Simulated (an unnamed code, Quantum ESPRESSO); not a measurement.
# Tuning the work function of Pt(100), part 4 of 7

Aim: how a monolayer of each of several elements shifts the work function of Pt(100).

Quantum ESPRESSO 7.5; plane-wave DFT, PBE, GBRV ultrasoft pseudopotentials; geometry by the unnamed code with PAW datasets.

So far. Step 6 (Ground state, Cu overlayer): The message is a late symptom: the SCF loop had diverged, with an estimated accuracy of 3.33e+04 Ry in its last cycle. Step 7 (Relaxation with the unnamed code, Ag overlayer): The relaxation lowers the energy by 10 meV an atom. Held were the atoms numbered 1, 2 and 3; the forces quoted are those on the free ones.

## (8) SCF with pw.x, Ag overlayer

Level of this step: plane-wave DFT, PBE, GBRV ultrasoft pseudopotentials (Quantum ESPRESSO 7.5).

The input, Ag.esm.in:

```
&control
  prefix = 'Ag.esm'
  outdir = './out'
  pseudo_dir = './pseudo'
  calculation = 'scf'
  tprnfor = .true.
/
&system
  ibrav = 0
  nat = 6
  ntyp = 2
  ecutwfc = 40
  ecutrho = 200
  occupations = 'smearing'
  smearing = 'mv'
  degauss = 0.02
  assume_isolated = 'esm'
  esm_bc = 'bc1'
/
&electrons
  conv_thr = 1e-07
  mixing_beta = 0.4
  electron_maxstep = 120
  mixing_mode = 'local-TF'
/
ATOMIC_SPECIES
  Pt  195.0840  pt_pbe_v1.4.uspp.F.UPF
  Ag  107.8682  ag_pbe_v1.4.uspp.F.UPF
CELL_PARAMETERS angstrom
  2.77185858230000 0.00000000000000 0.00000000000000
  0.00000000000000 2.77185858230000 0.00000000000000
  0.00000000000000 0.00000000000000 26.84000000000000
ATOMIC_POSITIONS crystal
  Pt  0.000000000000 0.000000000000 -0.187874021008
  Pt  0.500000000000 0.500000000000 -0.114848685708
  Pt  0.000000000000 0.000000000000 -0.041823350408
  Pt  0.500000000000 0.500000000000 0.033704197298
  Pt  0.000000000000 0.000000000000 0.109087741833
  Ag  0.500000000000 0.500000000000 0.187874021008
K_POINTS automatic
  10 10 1 0 0 0
```

Run with:

```
$ OMP_NUM_THREADS=1 mpirun -n 4 pw.x -nk 4 -in Ag.esm.in > Ag.esm.out
```

Log:

```text
[banner, memory and clock lines left out]
Program PWSCF v.7.5 starts

          URL

     Message from routine setup:
     using ibrav=0 with symmetry is DISCOURAGED, use correct ibrav instead

     G-vector sticks info

     bravais-lattice index     =            0
     lattice parameter (alat)  =       5.2381  a.u.
     unit-cell volume          =    1391.6219 (a.u.)^3
     number of atoms/cell      =            6
     number of atomic types    =            2
     number of electrons       =        99.00
     number of Kohn-Sham states=           60
     kinetic-energy cutoff     =      40.0000  Ry
     charge density cutoff     =     200.0000  Ry
     scf convergence threshold =      1.0E-07
     mixing beta               =       0.4000
     number of iterations used =            8  local-TF  mixing
     Exchange-correlation=  SLA  PW   PBX  PBC
                           (   1   4   3   4   0   0   0)

     Effective Screening Medium Method
     Boundary Conditions: Vacuum-Slab-Vacuum
     total charge in unit cell        =   0.0000
     grid points for fit at edges     =        4

     celldm(1)=   5.238054  celldm(2)=   0.000000  celldm(3)=   0.000000
     celldm(4)=   0.000000  celldm(5)=   0.000000  celldm(6)=   0.000000

     crystal axes: (cart. coord. in units of alat)
               a(1) = (   1.000000   0.000000   0.000000 )
               a(2) = (   0.000000   1.000000   0.000000 )
               a(3) = (   0.000000   0.000000   9.683034 )

     reciprocal axes: (cart. coord. in units 2 pi/alat)
               b(1) = (  1.000000  0.000000  0.000000 )
               b(2) = (  0.000000  1.000000  0.000000 )
               b(3) = (  0.000000  0.000000  0.103273 )

     PseudoPot. # 1 for Pt read from file:
     ./pseudo/pt_pbe_v1.4.uspp.F.UPF
     Pseudo is Ultrasoft + core correction, Zval = 16.0
     Generated by new atomic code, or converted to UPF format
     Using radial grid of  985 points,  6 beta functions with:
                l(1) =   0
                l(2) =   0
                l(3) =   1
                l(4) =   1
                l(5) =   2
                l(6) =   2
     Q(r) pseudized with  8 coefficients,  rinner =    1.300   1.300   1.300
                                                       1.300   1.300

     PseudoPot. # 2 for Ag read from file:
     ./pseudo/ag_pbe_v1.4.uspp.F.UPF
     Pseudo is Ultrasoft + core correction, Zval = 19.0
     Generated by new atomic code, or converted to UPF format
     Using radial grid of  887 points,  6 beta functions with:
                l(1) =   0
                l(2) =   0
                l(3) =   1
                l(4) =   1
                l(5) =   2
                l(6) =   2
     Q(r) pseudized with  6 coefficients,  rinner =    1.300   1.300   1.300
                                                       1.300   1.300

     atomic species   valence    mass     pseudopotential
     Pt               16.00   195.08400     Pt( 1.00)
     Ag               19.00   107.86820     Ag( 1.00)

      8 Sym. Ops. (no inversion) found

   Cartesian axes

     site n.     atom                  positions (alat units)
         1        Pt     tau(   1) = (   0.0000000   0.0000000  -1.8191905  )
         2        Pt     tau(   2) = (   0.5000000   0.5000000  -1.1120837  )
         3        Pt     tau(   3) = (   0.0000000   0.0000000  -0.4049769  )
         4        Pt     tau(   4) = (   0.5000000   0.5000000   0.3263589  )
         5        Pt     tau(   5) = (   0.0000000   0.0000000   1.0563003  )
         6        Ag     tau(   6) = (   0.5000000   0.5000000   1.8191905  )

     number of k points=    21  Marzari-Vanderbilt smearing, width (Ry)=  0.0200
                       cart. coord. in units 2pi/alat
        k(    1) = (   0.0000000   0.0000000   0.0000000), wk =   0.0200000
        k(    2) = (   0.0000000   0.1000000   0.0000000), wk =   0.0800000
        k(    3) = (   0.0000000   0.2000000   0.0000000), wk =   0.0800000
        k(    4) = (   0.0000000   0.3000000   0.0000000), wk =   0.0800000
        k(    5) = (   0.0000000   0.4000000   0.0000000), wk =   0.0800000
        k(    6) = (   0.0000000  -0.5000000   0.0000000), wk =   0.0400000
        k(    7) = (   0.1000000   0.1000000   0.0000000), wk =   0.0800000
        k(    8) = (   0.1000000   0.2000000   0.0000000), wk =   0.1600000
        k(    9) = (   0.1000000   0.3000000   0.0000000), wk =   0.1600000
        k(   10) = (   0.1000000   0.4000000   0.0000000), wk =   0.1600000
        k(   11) = (   0.1000000  -0.5000000   0.0000000), wk =   0.0800000
        k(   12) = (   0.2000000   0.2000000   0.0000000), wk =   0.0800000
        k(   13) = (   0.2000000   0.3000000   0.0000000), wk =   0.1600000
        k(   14) = (   0.2000000   0.4000000   0.0000000), wk =   0.1600000
        k(   15) = (   0.2000000  -0.5000000   0.0000000), wk =   0.0800000
        k(   16) = (   0.3000000   0.3000000   0.0000000), wk =   0.0800000
        k(   17) = (   0.3000000   0.4000000   0.0000000), wk =   0.1600000
        k(   18) = (   0.3000000  -0.5000000   0.0000000), wk =   0.0800000
        k(   19) = (   0.4000000   0.4000000   0.0000000), wk =   0.0800000
        k(   20) = (   0.4000000  -0.5000000   0.0000000), wk =   0.0800000
        k(   21) = (  -0.5000000  -0.5000000   0.0000000), wk =   0.0200000

     Dense  grid:    66601 G-vectors     FFT dimensions: (  24,  24, 240)

     Smooth grid:    47617 G-vectors     FFT dimensions: (  24,  24, 216)

     Initial potential from superposition of free atoms

     starting charge      95.9999, renormalised to      99.0000

     negative rho (up, down):  9.736E-01 0.000E+00
     Starting wfcs are   73 randomized atomic wfcs

     Self-consistent Calculation

     iteration #  1     ecut=    40.00 Ry     beta= 0.40
     Davidson diagonalization with overlap
     c_bands:  2 eigenvalues not converged
     ethr =  1.00E-02,  avg # of iterations =  9.2

     negative rho (up, down):  9.847E-01 0.000E+00

     total energy              =   -1340.10365182 Ry
     estimated scf accuracy    <     331.14603703 Ry

     iteration #  2     ecut=    40.00 Ry     beta= 0.40
     Davidson diagonalization with overlap
     ethr =  1.00E-02,  avg # of iterations =  2.0

     negative rho (up, down):  9.399E-01 0.000E+00

     total energy              =   -1348.87223884 Ry
     estimated scf accuracy    <      37.08931421 Ry

     iteration #  3     ecut=    40.00 Ry     beta= 0.40
     Davidson diagonalization with overlap
     ethr =  1.00E-02,  avg # of iterations =  1.0

[...]
-96.5101 -59.9868 -59.9856 -59.9644 -57.9871 -57.9021 -57.8734 -57.8148
   -57.7707 -57.7584 -57.6951 -57.6719 -57.6490 -57.3420 -57.3413 -57.2906
   -57.1925 -57.1914 -57.0205 -12.8170 -11.9241 -10.9103 -10.5078 -10.1462
   -10.0371  -9.8628  -9.8267  -9.7445  -9.7132  -9.5219  -9.2800  -9.0184
    -9.0082  -8.8529  -8.5784  -8.4677  -8.2101  -7.9791  -7.8146  -7.8059
    -7.5397  -7.4564  -7.2680  -7.0178  -6.8215  -6.7355  -6.4258  -6.3202
    -5.8582  -5.6795  -5.1020  -4.8890  -4.1593  -2.9596  -1.2847   0.1713
     0.7656   1.3569   2.3347   2.6321

          k = 0.2000 0.3000 0.0000 (  5940 PWs)   bands (ev):

   -96.5069 -60.0291 -59.9826 -59.9605 -57.9837 -57.9593 -57.8744 -57.8567
   -57.8000 -57.7647 -57.7279 -57.6868 -57.6565 -57.4114 -57.3370 -57.2884
   -57.2646 -57.1867 -57.0157 -11.9806 -11.3408 -10.7775 -10.2923 -10.2489
    -9.9698  -9.8216  -9.7388  -9.6188  -9.4516  -9.3100  -9.1727  -9.1011
    -9.0193  -8.8718  -8.6470  -8.4742  -8.2406  -7.9135  -7.6853  -7.6527
    -7.4738  -7.2985  -7.0784  -6.7774  -6.6576  -6.5255  -6.2448  -6.0335
    -5.6104  -5.5084  -4.9961  -4.5001  -3.4322  -2.1024  -0.3801   1.1021
     1.7613   1.8571   2.4901   2.6484

          k = 0.2000 0.4000 0.0000 (  5943 PWs)   bands (ev):

   -96.5042 -60.0637 -59.9796 -59.9572 -58.0169 -58.0071 -57.8864 -57.8695
   -57.8123 -57.7668 -57.7485 -57.6959 -57.6598 -57.4639 -57.3333 -57.3221
   -57.2870 -57.1825 -57.0120 -11.3660 -11.1986 -10.9047 -10.6709 -10.3310
   -10.0998  -9.9456  -9.6838  -9.6210  -9.4010  -9.3659  -9.1516  -8.9817
    -8.8361  -8.6695  -8.5637  -8.4123  -8.1046  -7.8225  -7.6658  -7.5044
    -7.4897  -7.0116  -6.9392  -6.2405  -6.0994  -5.9467  -5.3597  -5.2887
    -5.1813  -4.7466  -4.5149  -3.5601  -2.4273  -0.9790  -0.5961   0.0248
     0.6685   1.4610   2.1787   2.6308

          k = 0.2000-0.5000 0.0000 (  5934 PWs)   bands (ev):

   -96.5032 -60.0768 -59.9784 -59.9560 -58.0376 -58.0242 -57.9015 -57.8665
   -57.8047 -57.7699 -57.7565 -57.7012 -57.6605 -57.4825 -57.3437 -57.3319
   -57.2865 -57.1809 -57.0107 -11.2499 -11.2198 -10.8212 -10.8211 -10.4902
   -10.1728  -9.9508  -9.7040  -9.5739  -9.4704  -9.3993  -9.1081  -9.0002
    -8.7545  -8.7415  -8.3677  -8.3438  -8.1456  -7.8654  -7.6250  -7.5616
    -7.2824  -7.0014  -6.4300  -6.3366  -5.9757  -5.6704  -5.1587  -5.0841
    -4.9620  -2.9636  -2.6901  -2.5606  -2.4756  -1.9642  -1.7605  -0.5290
    -0.0779   1.1804   1.4165   2.7744

          k = 0.3000 0.3000 0.0000 (  5938 PWs)   bands (ev):

   -96.5036 -60.0257 -60.0245 -59.9565 -57.9754 -57.9510 -57.9287 -57.8702
   -57.8379 -57.7842 -57.7377 -57.7357 -57.6689 -57.4091 -57.4070 -57.2859
   -57.2598 -57.2593 -57.0113 -11.4817 -10.7209 -10.5970 -10.4910 -10.4405
   -10.2642  -9.9399  -9.9162  -9.7676  -9.5500  -9.4744  -9.3473  -8.9864
    -8.9408  -8.6354  -8.6086  -8.5371  -8.1444  -7.3405  -7.1211  -6.9854
    -6.9131  -6.7822  -6.6633  -6.5856  -6.5177  -6.4000  -6.2796  -5.8119
    -5.6542  -4.9313  -4.9147  -3.6712  -2.5897  -1.3497   0.2677   1.9607
     2.3374   2.7842   2.9597   3.3405

          k = 0.3000 0.4000 0.0000 (  5933 PWs)   bands (ev):

   -96.5010 -60.0595 -60.0218 -59.9532 -58.0049 -57.9943 -57.9151 -57.8846
   -57.8525 -57.8001 -57.7652 -57.7447 -57.6741 -57.4628 -57.4056 -57.3174
   -57.2840 -57.2556 -57.0079 -11.2815 -10.9355 -10.8671 -10.8059 -10.5234
   -10.3654 -10.2005 -10.1178  -9.8727  -9.8269  -9.6323  -9.4399  -8.9811
    -8.6495  -8.3744  -8.3068  -7.9825  -7.8311  -7.0435  -6.8864  -6.7921
    -6.7000  -6.5849  -6.5017  -6.0315  -5.9092  -5.5446  -5.3668  -5.3365
    -4.9242  -4.7336  -3.7649  -2.4826  -1.3902  -0.2173  -0.0259   0.9476
     1.4321   2.0939   3.0483   3.4262

          k = 0.3000-0.5000 0.0000 (  5950 PWs)   bands (ev):

   -96.5000 -60.0726 -60.0206 -59.9521 -58.0254 -58.0111 -57.9064 -57.8985
   -57.8420 -57.8105 -57.7743 -57.7474 -57.6764 -57.4827 -57.4047 -57.3391
   -57.2834 -57.2541 -57.0067 -11.1850 -11.1365 -10.9697 -10.9670 -10.5928
   -10.3964 -10.3241 -10.2091  -9.9642  -9.8877  -9.7148  -9.5124  -8.8653
    -8.4638  -8.3532  -8.1257  -7.7382  -7.6594  -7.0953  -6.9033  -6.7477
    -6.6445  -6.5554  -6.2776  -6.0056  -5.5979  -5.3315  -5.0505  -5.0111
    -4.8121  -2.6014  -2.4072  -1.6587  -1.6401  -0.5967  -0.4009   0.5720
     0.5840   1.7490   1.7554   3.1726

          k = 0.4000 0.4000 0.0000 (  5952 PWs)   bands (ev):

   -96.4984 -60.0563 -60.0560 -59.9500 -58.0140 -58.0134 -57.9264 -57.8922
   -57.8740 -57.8114 -57.7904 -57.7793 -57.6732 -57.4634 -57.4615 -57.3138
   -57.3137 -57.2817 -57.0046 -11.4794 -11.3348 -11.0677 -11.0475 -10.7685
   -10.5082 -10.4146 -10.3483 -10.2255  -9.9117  -9.7706  -9.6443  -8.9574
    -8.6768  -8.0930  -7.6271  -7.6193  -7.2991  -6.5699  -6.3728  -6.2542
    -5.8028  -5.7537  -5.7302  -5.6684  -5.3965  -5.2041  -5.1328  -4.9149
    -4.6813  -4.3183  -2.6643  -1.2171  -0.3695  -0.1806   0.7893   0.9202
     1.9312   2.6197   4.0828   4.3016

          k = 0.4000-0.5000 0.0000 (  5972 PWs)   bands (ev):

   -96.4974 -60.0692 -60.0549 -59.9487 -58.0298 -58.0241 -57.9135 -57.9130
   -57.8652 -57.8221 -57.7936 -57.7936 -57.6725 -57.4836 -57.4624 -57.3358
   -57.3125 -57.2808 -57.0034 -11.5546 -11.5047 -11.1762 -11.1525 -10.8917
   -10.6385 -10.5003 -10.4245 -10.3531 -10.0336  -9.7907  -9.6827  -8.8229
    -8.6241  -8.0250  -7.4418  -7.3289  -7.1233  -6.5884  -6.3316  -5.9827
    -5.6712  -5.6195  -5.6142  -5.4308  -5.0640  -5.0368  -4.8177  -4.6761
    -4.4383  -2.3263  -2.2367  -0.8804  -0.8495   0.5548   0.6065   1.5996
     2.0124   2.5512   2.7331   3.4569

          k =-0.5000-0.5000 0.0000 (  5992 PWs)   bands (ev):

   -96.4964 -60.0680 -60.0680 -59.9474 -58.0372 -58.0372 -57.9130 -57.9130
   -57.8732 -57.8142 -57.8104 -57.8104 -57.6703 -57.4841 -57.4841 -57.3346
   -57.3346 -57.2798 -57.0021 -11.6998 -11.6444 -11.2497 -11.2497 -11.0693
   -10.7901 -10.5195 -10.5059 -10.5059 -10.1989  -9.7330  -9.7330  -8.6539
    -8.6539  -7.9743  -7.1032  -7.1032  -6.9710  -6.6362  -6.2767  -5.7887
    -5.4675  -5.4675  -5.3828  -5.2131  -4.5746  -4.5326  -4.4332  -4.1345
    -3.9869  -2.2568  -2.2567  -0.3874  -0.3872   1.5645   1.5646   2.4136
     2.4187   2.9983   3.1447   3.2496

     the Fermi energy is    -5.0545 ev

!    total energy              =   -1348.99477357 Ry
     estimated scf accuracy    <       0.00000009 Ry
     smearing contrib. (-TS)   =       0.00024309 Ry
     internal energy E=F+TS    =   -1348.99501666 Ry

     The total energy is F=E-TS. E is the sum of the following terms:
     one-electron contribution =   34214.74906119 Ry
     hartree contribution      =  -17120.48325629 Ry
     xc contribution           =    -313.41327394 Ry
     ewald contribution        =  -18129.84754762 Ry

     convergence has been achieved in  23 iterations

     negative rho (up, down):  9.079E-01 0.000E+00

     Forces acting on atoms (cartesian axes, Ry/au):

     atom    1 type  1   force =     0.00000000    0.00000000   -0.00381641
     atom    2 type  1   force =     0.00000000    0.00000000   -0.00824791
     atom    3 type  1   force =     0.00000000    0.00000000    0.01457108
     atom    4 type  1   force =     0.00000000    0.00000000   -0.00143920
     atom    5 type  1   force =     0.00000000    0.00000000   -0.00081796
     atom    6 type  2   force =     0.00000000    0.00000000    0.00009094

     Total force =     0.017253     Total SCF correction =     0.002226
     SCF correction compared to forces is large: reduce conv_thr to get better values

     XML data file, charge density, pseudopotentials, collected wavefunctions

Note: The following floating-point exceptions are signalling: IEEE_DIVIDE_BY_ZERO IEEE_UNDERFLOW_FLAG
Note: The following floating-point exceptions are signalling: IEEE_DIVIDE_BY_ZERO IEEE_UNDERFLOW_FLAG
Note: The following floating-point exceptions are signalling: IEEE_DIVIDE_BY_ZERO IEEE_UNDERFLOW_FLAG
Note: The following floating-point exceptions are signalling: IEEE_DIVIDE_BY_ZERO IEEE_UNDERFLOW_FLAG
```

This step gave:

```
free energy                                                    : -18354.0089 eV
Fermi energy                                                   : -5.054 eV
vacuum line at the lower end of the cell, over the Fermi level : 5.655 eV
vacuum line at the upper end of the cell, over the Fermi level : 4.454 eV
```

The potential energy, planar mean oscillates, so the rows of the table below give means over windows of 2.01 Å about each position, cut where the curve ends. Its maxima inside the range that stand out by 2 % of the span (Å: eV): -4.0: -2.41, -2.1: -2.65, -0.1: -1.83, 1.9: -1.74, 4.0: -0.399. Its minima: -5.0: -20.9, -3.1: -21.3, -1.1: -21.3, 0.9: -21.3, 2.9: -21.0, 5.0: -20.8.

Electrostatic potential energy of an electron; zero at the Fermi level. Potential energy, planar mean against z; means over each step:

| z (Å) | potential energy, planar mean (eV) |
| --- | --- |
| -12.41 | 5.66 |
| -10.40 | 5.66 |
| -8.39 | 5.64 |
| -6.38 | 1.04 |
| -4.38 | -12.2 |
| -2.37 | -12.6 |
| -0.36 | -11.7 |
| 1.65 | -11.6 |
| 3.66 | -9.84 |
| 5.67 | -7.00 |
| 7.68 | 4.33 |
| 9.70 | 4.45 |
| 11.70 | 4.45 |

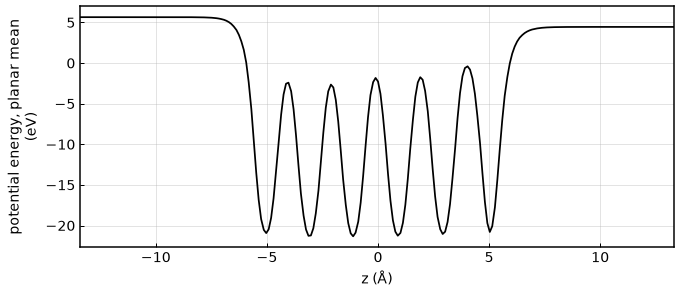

Potential energy, planar mean, plotted against z.

The covered face stands at 4.45 eV against 5.71 eV when clean.

Inside the slab this potential holds the local part of the pseudopotentials, which can be repulsive at the nuclei; only its value in the vacuum has a meaning of its own.

(Continued in part 5 of 7.)

[Logs are printed without paths, hosts, clocks, repeated set-up lines and the standing remarks that a program may print on its own settings, such as how far it seeks lower states.]

[Hosts, paths, dates, database ids (printed as entryN), source tags and the programs' standing remarks are cut or masked in the printed files.]

[Maps of the electrostatic potential energy from the unnamed code leave out the sawtooth potential of an applied field or a dipole correction, so their vacuum need not be flat; planar profiles and work functions include it.]
